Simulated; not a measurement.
**HfO2 monolayer (2H): modes against biaxial strain in the plane of the sheet**

Wanted: the shifts of the zone-centre modes of HfO2 monolayer (2H) with strain.

Method: DFT PBE, scalar-relativistic, plane waves, PAW; PAW set soft_1.

## 1. The structure

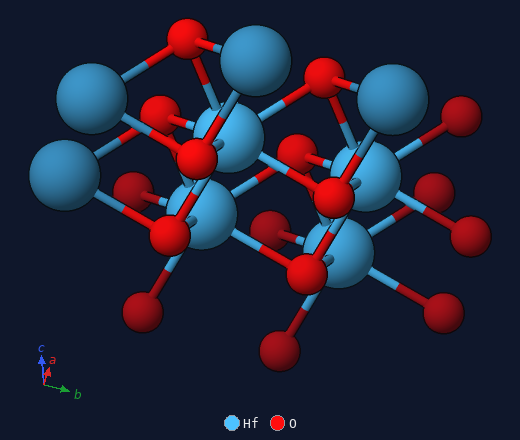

Start, viewed from a free direction; hafnium blue, oxygen red. 2×2×1 cells are drawn. Some periodic images of atoms are drawn too.

The cell holds 3 atoms: 1 Hf and 2 O. Cell: a = 3.240 Å, b = 3.240 Å, c = 28.700 Å, α = 90.0°, β = 90.0°, γ = 120.0°. Vacuum lies along c. The height across the vacuum is the one that the program set for its solve, not the one typed.

## 2. A rough relaxation first

A rough relaxation comes first, because large forces or stress need no tight tolerances yet. The program lengthens the typed cell of 20.0 Å along the normal to 28.7 Å, as its cut-off of the electrostatics needs, and moves no atom.

Contents of input.yaml:

```yaml
crystal:
  lattice:
    - [3.24, 0.0, 0.0]
    - [-1.62, 2.80592, 0.0]
    - [0.0, 0.0, 20.0]
  atoms:
    - { symbol: Hf, position: [0.333333, 0.666667, 0.5] }
    - { symbol: O, position: [0.666667, 0.333333, 0.56125] }
    - { symbol: O, position: [0.666667, 0.333333, 0.43875] }
  periodic: [true, true, false]
kpoints:
  mp_grid: { grid: [9, 9, 1] }
hamiltonian:
  xc: pbe
  pseudopotentials: { kind: paw, paw: { folder: soft_1 } }
scf:
  occupations: { method: gaussian, width: 0.1 }
output:
  forces: true
  stress: true
  eigenvalues: true
relax:
  adjacent_minimum: "off"
  f_tol: 0.05
  max_steps: 80
  cell: { stress_2d_tol: 0.02 }
```

On the command line:

```sh
$ dft run input.yaml --threads 4 --pin off --max-ram 16384MiB --backend cpu --events-out ev --progress --plain --runs-dir out
```

Numbers of over 12 decimals in the logs are rounded to 6 here.

The program printed:

```text
[...]
F+E_penalty+E_count = -16860.20771784 eV   max|allowed force component| = 4.056e-4 eV/Å   (the final SCF, on the basis selected at the relaxed cell)
  cell:  # Å, volume = 241.6784 Å³
    - [3.118262, 0, 0]
    - [-1.559131, 2.700494, 0]
    - [0, 0, 28.700000]
  atoms:
    - { symbol: Hf, position: [0.333333, 0.666667, 0.348432] }
    - { symbol: O, position: [0.666667, 0.333333, 0.389033] }
    - { symbol: O, position: [0.666667, 0.333333, 0.307831] }
[key lines of the parts left out:]
SCF converged after 7 iterations
Free energy (F): -16860.207718 eV
Fermi energy:    -7.115079 eV
P = ½ c Tr σ = -0.0065 N/m
```

Wall time 17 s (4 threads of Arm Neoverse V2, shared host); peak memory 0.54 GiB; 63 s of CPU time.

The steps of the relaxation:

```
step  energy less that of the first step (eV)  largest force component (eV/Å)  volume (Å³)
   1                                   0.0000                          1.7438       260.92
   2                                  -0.2462                          1.4886       244.50
   3                                  -0.3139                          0.3715       238.96
   4                                  -0.3224                          0.0518       242.27
   5                                  -0.3227                          0.0046       241.89
  6*                                  -0.3175                          0.0046       241.89
   7                                  -0.3177                          0.0004       241.68
  8*                                  -0.3176                          0.0004       241.68
```

Relaxation steps marked * repeat the geometry before them on a plane-wave basis chosen anew for their cell, so energy and pressure can jump there.

The run keeps the 12 symmetry operations that it works with, so distortions that break them were not tested.

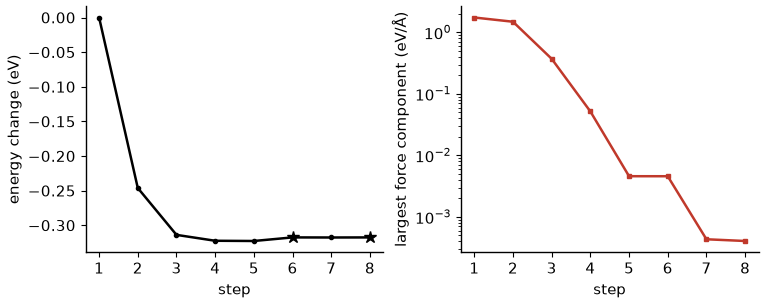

Energy and largest force along the relaxation. Stars mark steps on a basis chosen anew.

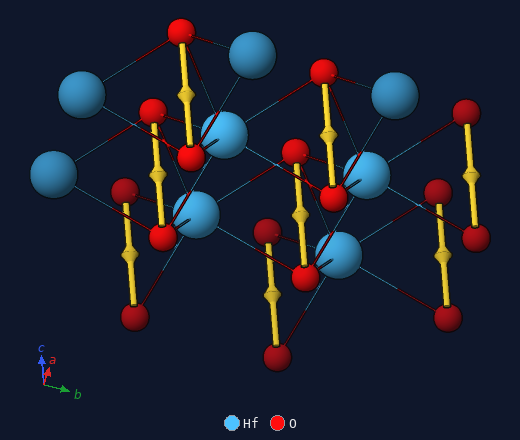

Displacements in the relaxation, exaggerated, measured against the changing cell; the longest in the cell stands for 0.06 Å. 2×2×1 cells are drawn. Some periodic images of atoms are drawn too.

```
cell as run  before  after  change
      a (Å)   3.240  3.118  -3.8 %
      b (Å)   3.240  3.118  -3.8 %
```

The atoms that moved most (Å, along periodic axes as changes of fractional coordinates times the final cell, across vacuum about the mean position):

```
atom     dx     dy      dz  length
  O2  0.000  0.000  -0.060   0.060
  O3  0.000  0.000   0.060   0.060
```

Final coordinates:

```cif
data_structure
_symmetry_space_group_name_H-M 'P 1'
_symmetry_Int_Tables_number 1
_cell_length_a 3.1183
_cell_length_b 3.1183
_cell_length_c 28.7000
_cell_angle_alpha 90.000
_cell_angle_beta 90.000
_cell_angle_gamma 120.000
_cell_volume 241.68
loop_
_atom_site_label
_atom_site_type_symbol
_atom_site_fract_x
_atom_site_fract_y
_atom_site_fract_z
_atom_site_occupancy
Hf1 Hf 0.33333 0.66667 0.34843 1
O2 O 0.66667 0.33333 0.38903 1
O3 O 0.66667 0.33333 0.30783 1
```

This step gave:

* gap on the k-mesh: 2.105 eV
* area per atom: 2.807 Å²

The relaxation ends with a largest force component of 4.1e-4 eV/Å.

## 3. Bringing the structure to rest

The cell and atoms are relaxed, since residual forces and stress would shift the frequencies.

Contents of input.yaml:

```yaml
crystal:
  lattice:
    - [3.1182621236, 0.0, 0.0]
    - [-1.5591310618, 2.7004942147, 0.0]
    - [0.0, 0.0, 28.7]
  atoms:
    - { symbol: Hf, position: [0.3333333333, 0.6666666667, 0.3484320557] }
    - { symbol: O, position: [0.6666666667, 0.3333333333, 0.3890334169] }
    - { symbol: O, position: [0.6666666667, 0.3333333333, 0.3078306946] }
  periodic: [true, true, false]
kpoints:
  mp_grid: { grid: [12, 12, 1] }
hamiltonian:
  xc: pbe
  pseudopotentials: { kind: paw, paw: { folder: soft_1 } }
scf:
  occupations: { method: gaussian, width: 0.02 }
output:
  forces: true
  stress: true
  eigenvalues: true
  write_density: true
  write_potential: true
  elf: true
  volumetric_format: npy
relax:
  adjacent_minimum: "off"
  f_tol: 0.005
  max_steps: 80
  cell: { stress_2d_tol: 0.02 }
```

The program printed:

```text
[...]
Crystal: 3 atoms, lattice volume = 241.678 Å³
Basis set: ecut = 420 eV, 4667 PW (Γ), exchange–correlation on 48×48×384 points (8 copies of the dense FFT grid, shifted against one another)
Bands: 23, of which v1, the nominal top of the filled ones, is band 19 counted from 1 (18 counted from 0)
Symmetry: 12 space group operations
[...]
k-points: 19 of 144 (time reversal used)
[...]
SCF iter   1: F=—  HF=-16864.225399 eV  |F-HF|=—  |Δ(HF+E_count)|=         —  Δρ=7.50e-2  dr2=1.57e1  ethr=3.10e-3  ⟨swp⟩=11.3  Hψ=2937  notcnv=0
[...]
SCF iter  10: F=-16860.207750 eV  HF=-16860.207750 eV  |F-HF|=1.37e-9  |Δ(HF+E_count)|=   1.18e-8  Δρ=1.17e-6  dr2=2.11e-9  ethr=1.79e-10  ⟨swp⟩=10.5  Hψ=3878  notcnv=0
SCF 1 converged in 10 iterations: F = -16860.207750 eV  dr2 = 2.11e-9
[...]
relax step   1: F+E_penalty+E_count = -16860.20775008 eV  Δ(F+E_penalty+E_count) = +0.000e0 eV  max|allowed force component| = 3.822e-4 eV/Å  Δτ_max = 0.0000 Å  P = -0.007 N/m  Ω = 241.678 Å³  fix = [c, alpha, beta]  reactions: c -0.000 N/m  (10 SCF iters, dr2 threshold 1.00e-7 eV, accepted)
[...]
SCF iter   7: F=-16860.207750 eV  HF=-16860.207750 eV  |F-HF|=1.46e-11  |Δ(HF+E_count)|=  3.64e-12  Δρ=6.84e-9  dr2=4.80e-14  ethr=1.00e-12  ⟨swp⟩=7.7  Hψ=2620  notcnv=0
SCF 2 converged in 7 iterations: F = -16860.207750 eV  dr2 = 4.80e-14
relax step   2: F+E_penalty+E_count = -16860.20775008 eV  Δ(F+E_penalty+E_count) = -8.185e-10 eV  max|allowed force component| = 3.984e-4 eV/Å  Δτ_max = 0.0000 Å  P = -0.007 N/m  Ω = 241.678 Å³  fix = [c, alpha, beta]  reactions: c -0.000 N/m  stress off target by 7.23e-3 N/m on what of the cell is left free  SCF on the basis re-selected at this cell (its energy is not comparable with the rows above)  (7 SCF iters)
basis re-selected at this cell: Δ(F+E_penalty+E_count) = -8.185e-10 eV, ΔP = -0.000 N/m vs the last step (what re-selecting the basis moved, of the pressure what is left beyond the Pulay correction that the steps carried, after the strain that the cell walked since its last selection, with what the two solves' SCF thresholds leave and, on support functions, any second-order correction that the steps lacked; it is no  [...]
SCF converged after 7 iterations
Free energy (F): -16860.207750 eV
[...]
Internal energy: -16860.207750 eV  (E = F + TS)
E sigma→0 (E₀):  -16860.207750 eV
Fermi energy:    -7.134852 eV
[...]
--- Forces (eV/Å), atoms counted from 1 ---
  atom   1  Hf     0.00000000    -0.00000000    -0.00000000
  atom   2  O      0.00000000    -0.00000000    -0.00039843
  atom   3  O      0.00000000    -0.00000000     0.00039843
  max |Σ_I F_I| component: 9.78e-16 eV/Å
--- 2D stress c σ (N/m, compression-positive) ---
       -0.007227       0.000000       0.000000
       -0.000000      -0.007227      -0.000000
        0.000000       0.000000       0.000000
  P = ½ c Tr σ = -0.0072 N/m
--- Band table (eV; the first three rows and the last of 19) ---
  k-point 0: bands = [... 15 lower, -11.2414, -9.8723, -9.8723, -8.3539, -4.5598, -2.8514, -2.0601, -2.0601]
  k-point 1: bands = [... 15 lower, -11.1391, -9.9765, -9.9622, -8.2964, -4.4352, -2.9964, -2.0217, -1.7624]
  k-point 2: bands = [... 15 lower, -10.8602, -10.2227, -10.1944, -8.2079, -4.7639, -2.3558, -2.0065, -1.8906]
  k-point 18: bands = [... 15 lower, -10.9306, -10.7476, -9.6122, -8.3903, -6.0432, -3.1789, -0.6056, 0.5030]
--- Relaxed structure (1 steps of the walk, 1 accepted, 1 SCFs on fresh bases) ---
[...]
cell:  # Å, volume = 241.6784 Å³
    - [3.118262, 0.0, 0.0]
    - [-1.559131, 2.700494, 0.0]
    - [0.0, 0.0, 28.7]
  atoms:
    - { symbol: Hf, position: [0.333333, 0.666667, 0.348432] }
    - { symbol: O, position: [0.666667, 0.333333, 0.389033] }
    - { symbol: O, position: [0.666667, 0.333333, 0.307831] }
```

The job ended after 7.6 s (4 threads; peak memory 0.55 GiB; 29 s of CPU time).

Little changed from the start: no atom moved by 0.005 Å and no cell edge by 0.1 %.

Numbers from this step:

| Property | Result |
| --- | --- |
| gap on the k-mesh | 2.040 eV |

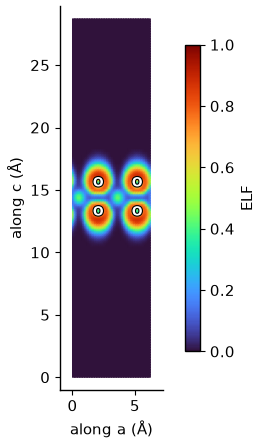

ELF in the ac plane at fractional y = 0.333, with atoms of O within 0.2 Å of it. It is the smooth field of the valence electrons, not physical close to the nuclei.

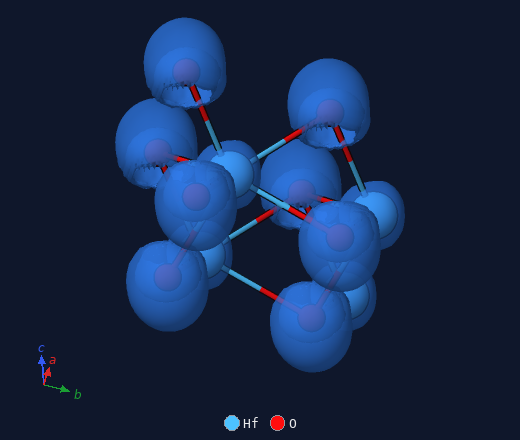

Surface of ELF = 0.8. 2×2×1 cells are drawn.

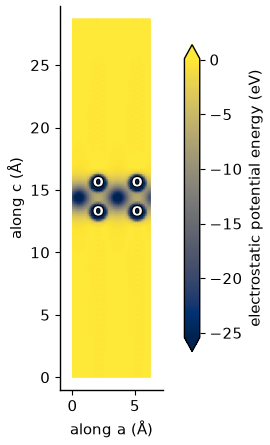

Electrostatic potential energy in the ac plane at fractional y = 0.333, with atoms of O within 0.2 Å of it. With pseudopotentials it is smooth inside the atoms' cores, unlike the true potential.

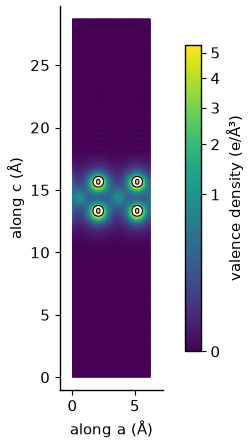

Valence density in the ac plane at fractional y = 0.333, with atoms of O within 0.2 Å of it. It is the smooth field of the valence electrons, not physical close to the nuclei. The colour scale is stretched toward low values.

## 4. Tight relaxation

Phonons need small forces and stress, so the relaxation is finished with tight tolerances on 12×12×1 k points.

Changes to input.yaml since step 3:

```diff
@@ -16,3 +16,3 @@
 scf:
-  occupations: { method: gaussian, width: 0.02 }
+  occupations: { method: fixed }
 output:
@@ -27,4 +27,4 @@
   adjacent_minimum: "off"
-  f_tol: 0.005
-  max_steps: 80
-  cell: { stress_2d_tol: 0.02 }
+  f_tol: 0.001
+  max_steps: 60
+  cell: { stress_2d_tol: 0.002 }
```

The program printed:

```text
[...]
Crystal: 3 atoms, lattice volume = 241.678 Å³
Basis set: ecut = 420 eV, 4667 PW (Γ), exchange–correlation on 48×48×384 points (8 copies of the dense FFT grid, shifted against one another)
Bands: 23, of which v1, the nominal top of the filled ones, is band 19 counted from 1 (18 counted from 0)
Symmetry: 12 space group operations
[...]
--- Relaxed structure (2 steps of the walk, 2 accepted, 1 SCFs on fresh bases) ---
[...]
cell:  # Å, volume = 241.6602 Å³
    - [3.118145, 0, 0]
    - [-1.559073, 2.700393, 0]
    - [0, 0, 28.7]
  atoms:
    - { symbol: Hf, position: [0.333333, 0.666667, 0.348432] }
    - { symbol: O, position: [0.666667, 0.333333, 0.389035] }
    - { symbol: O, position: [0.666667, 0.333333, 0.307830] }
[key lines of the parts left out:]
SCF converged after 10 iterations
Free energy (F): -16860.207758 eV
Fermi energy:    -8.155328 eV
P = ½ c Tr σ = 0.0016 N/m
```

Elapsed: 10 s, on 4 threads; peak memory 0.55 GiB.

Little changed from the start: no atom moved by 0.005 Å and no cell edge by 0.1 %.

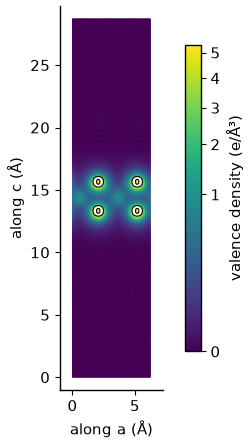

Valence density in the ac plane at fractional y = 0.333, with atoms of O within 0.2 Å of it. It is the smooth field of the valence electrons, not physical close to the nuclei. The colour scale is stretched toward low values.

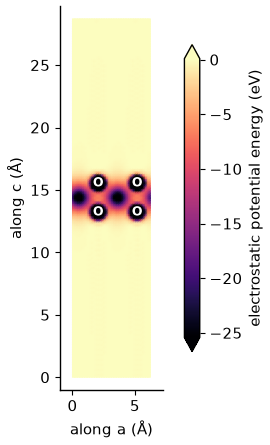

Electrostatic potential energy in the ac plane at fractional y = 0.333, with atoms of O within 0.2 Å of it. With pseudopotentials it is smooth inside the atoms' cores, unlike the true potential.

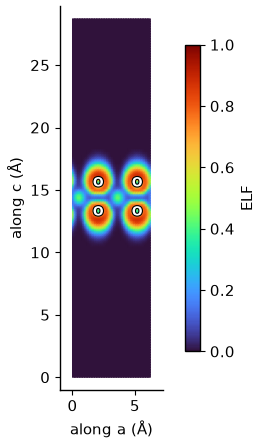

ELF in the ac plane at fractional y = 0.333, with atoms of O within 0.2 Å of it. It is the smooth field of the valence electrons, not physical close to the nuclei.

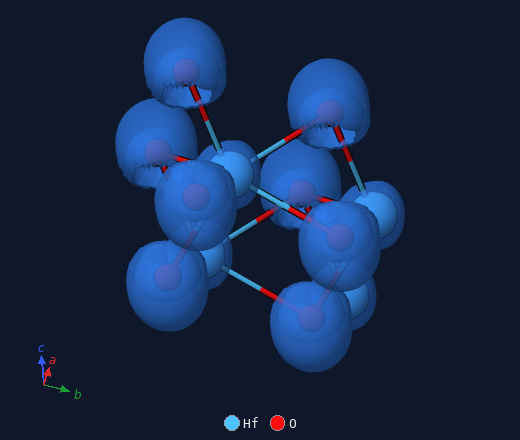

Surface of ELF = 0.8. 2×2×1 cells are drawn.

The largest force component left is 0.79 meV/Å, within the tolerances set.

## 5. Zone-centre response at rest

Phonons follow from the second derivative of the energy, found here by linear response.

The modes at rest are the reference of the series.

input.yaml, the sections that differ from step 4:

```yaml
crystal:
  lattice:
    - [3.1181450886, 0.0, 0.0]
    - [-1.5590725443, 2.7003928594, 0.0]
    - [0.0, 0.0, 28.7]
  atoms:
    - { symbol: Hf, position: [0.3333333333, 0.6666666667, 0.3484320557] }
    - { symbol: O, position: [0.6666666667, 0.3333333333, 0.3890345354] }
    - { symbol: O, position: [0.6666666667, 0.3333333333, 0.3078295761] }
  periodic: [true, true, false]
output:
  eigenvalues: true
phonons:
  method: dfpt
# kpoints, hamiltonian, scf: as in step 4
# relax: removed
```

The program printed:

```text
Warning: crystal.symmetry: narrowed to the stabiliser of the run's FFT grids — unitary ops 12 → 6. A phonons.method: dfpt run fills in the rows of the dynamical matrix that it does not solve by its symmetry operations, which is exact only for operations that map its FFT grids onto themselves: filled in by any other, the frequencies could depend on the order in which like atoms are typed, or, by more than the grids' own error, on where the crystal sits among the grids' points. Excluded: 6 operations. The run can therefore solve more perturbations, solve them on more k-points, or both, and cost more. [rest of the remark cut]
[...]
Crystal: 3 atoms, lattice volume = 241.660 Å³
Basis set: ecut = 420 eV, 4667 PW (Γ), exchange–correlation on 48×48×384 points (8 copies of the dense FFT grid, shifted against one another)
Bands: 23, of which v1, the nominal top of the filled ones, is band 19 counted from 1 (18 counted from 0)
Symmetry: 12 space group operations
k-points: 43 of 144 (irreducible under 2 space group operations, time reversal used)
[...]
SCF iter   1: F=—  HF=-16864.223505 eV  |F-HF|=—  |Δ(HF+E_count)|=         —  Δρ=7.52e-2  dr2=1.57e1  ethr=3.10e-3  ⟨swp⟩=7.1  Hψ=5377  notcnv=0  defer=71
[...]
SCF iter  12: F=-16860.207758 eV  HF=-16860.207758 eV  |F-HF|=1.27e-10  |Δ(HF+E_count)|=  4.00e-11  Δρ=1.66e-7  dr2=3.32e-11  ethr=1.00e-12  ⟨swp⟩=18.5  Hψ=10126  notcnv=0
SCF 1 converged in 12 iterations: F = -16860.207758 eV  dr2 = 3.32e-11
[...]
DFPT response loops at Γ: preconditioner auto → none (the input reference at scf.mixing.eps_inf says where Resta's filter doesn't serve); β = 0.50; Broyden in place of MSR1
SCF converged after 12 iterations
Free energy (F): -16860.207758 eV
[...]
Internal energy: -16860.207758 eV  (E = F + TS)
E sigma→0 (E₀):  -16860.207758 eV
Fermi energy:    -8.155326 eV
[...]
--- Band table (eV; the first three rows and the last of 43) ---
  k-point 0: bands = [... 15 lower, -11.2414, -9.8724, -9.8724, -8.3544, -4.5597, -2.8511, -2.0602, -2.0602]
  k-point 1: bands = [... 15 lower, -11.1391, -9.9767, -9.9623, -8.2969, -4.4353, -2.9960, -2.0218, -1.7625]
  k-point 2: bands = [... 15 lower, -10.8602, -10.2229, -10.1945, -8.2084, -4.7642, -2.3552, -2.0061, -1.8906]
  k-point 42: bands = [... 15 lower, -11.1504, -10.1727, -9.8972, -8.2657, -6.1150, -2.3957, -1.1192, -0.2004]
--- Phonons (Γ-DFPT): 6 representative perturbations + reference, on 43 of 144 k-points (Σ response iterations 27) ---
  ASR residual: 2.006e-4 → 0.000e0 eV/Å²; symmetrization residual: 6.723e-6 eV/Å²
  The last average, over the group as it would stand without the narrowing to the FFT grids, took up to 1.251e-6 eV/Å² of the zone centre's force constants
  ASR residual per site (eV/Å²): 2.01e-4 1.71e-4 1.67e-4
  Γ frequencies (cm⁻¹): -182.67 -182.67 0.00 0.00 0.00 362.45 362.45 539.03 682.39
  non-analytic LO–TO correction: not included (Born effective charges unavailable; polar crystals: no LO–TO splitting at Γ)
```

Wall time 43 s (4 threads); peak memory 1.1 GiB.

Reading the cycles: dr2 is the Hartree energy of the density residual (eV), the measure of convergence; HF is the Harris–Foulkes estimate of the energy, which meets the free energy F at convergence.

Numbers from this step:

| Quantity | Value |
| --- | --- |
| sum-rule residual before enforcement | 2.01e-4 eV/Å² |
| point group | -6m2 |
| highest optical mode at the zone centre (no LO-TO term) | 682.4 cm⁻¹ |
| lowest optical zone-centre mode | -182.7 cm⁻¹ |

Without the LO-TO term. Patterns of degenerate modes are one choice out of their space. Modes at Γ, with each element's share of the kinetic energy (negative means imaginary):

```
mode  frequency (cm⁻¹)  symmetry  Hf %  O %
   1            -182.7       E''     0  100
   2            -182.7       E''     0  100
   3               0.0  acoustic    85   15
   4               0.0  acoustic    85   15
   5               0.0  acoustic    85   15
   6             362.4        E'    15   85
   7             362.4        E'    15   85
   8             539.0      A2''    15   85
   9             682.4       A1'     0  100
```

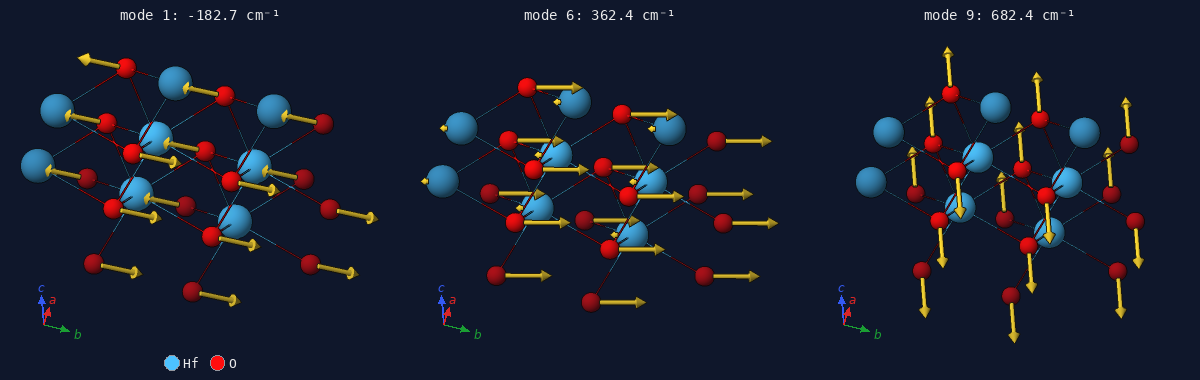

Displacement patterns of modes 1, 6 and 9 at Γ; arrows are exaggerated. 2×2×1 cells are drawn. Some periodic images of atoms are drawn too.

Before it was imposed, the acoustic sum rule was missed by 2.0e-4 eV/Å². Small misses are needed for a sound result but don't prove that mesh and cutoff are converged. The lowest optical mode is imaginary, 182.7i cm⁻¹, so the energy falls along it.

## 6. A member of the series: biaxial strain of +5 % in the plane of the sheet

The cell takes a biaxial strain of +5 % in the plane of the sheet. The cell is held, and the atoms relax in it.

input.yaml, the sections that differ from step 5:

```yaml
crystal:
  lattice:
    - [3.274052343, 0.0, 0.0]
    - [-1.6370261715, 2.8354125023, 0.0]
    - [0.0, 0.0, 28.7]
  atoms:
    - { symbol: Hf, position: [0.3333333333, 0.6666666667, 0.3484320557] }
    - { symbol: O, position: [0.6666666667, 0.3333333333, 0.3885196271] }
    - { symbol: O, position: [0.6666666667, 0.3333333333, 0.3083444843] }
  periodic: [true, true, false]
output:
  forces: true
  stress: true
  eigenvalues: true
relax:
  adjacent_minimum: "off"
  f_tol: 0.001
  max_steps: 60
# kpoints, hamiltonian, scf: as in step 5
# phonons: removed
```

The program printed:

```text
[...]
--- Relaxed structure (4 steps of the walk, 3 accepted, 0 SCFs on fresh bases) ---
  F+E_penalty+E_count = -16859.91532568 eV   max|allowed force component| = 2.715e-4 eV/Å
  cell:  # Å, volume = 266.4304 Å³
    - [3.274052, 0.0, 0.0]
    - [-1.637026, 2.835413, 0.0]
    - [0.0, 0.0, 28.7]
  atoms:
    - { symbol: Hf, position: [0.333333, 0.666667, 0.348432] }
    - { symbol: O, position: [0.666667, 0.333333, 0.388432] }
    - { symbol: O, position: [0.666667, 0.333333, 0.308432] }
[key lines of the parts left out:]
SCF converged after 4 iterations
Free energy (F): -16859.915326 eV
Fermi energy:    -7.670420 eV
P = ½ c Tr σ = -10.0908 N/m
```

Run time: 12 s. Hardware: 4 threads; peak memory 0.56 GiB; 43 s of CPU time.

No atom moved by 0.005 Å in the relaxation.

Numbers from this step:

```
gap on the k-mesh : 1.642 eV
area per atom     : 3.094 Å²
```

The largest force component left is 0.27 meV/Å.

(Part 1 of 2 ends here.)

[Logs are printed without paths, hosts, clocks, repeated set-up lines and the standing remarks that a program may print on its own settings, such as how far it seeks lower states.]

[Hosts, paths, dates, database ids (printed as entryN), source tags and the programs' standing remarks are cut or masked in the printed files.]
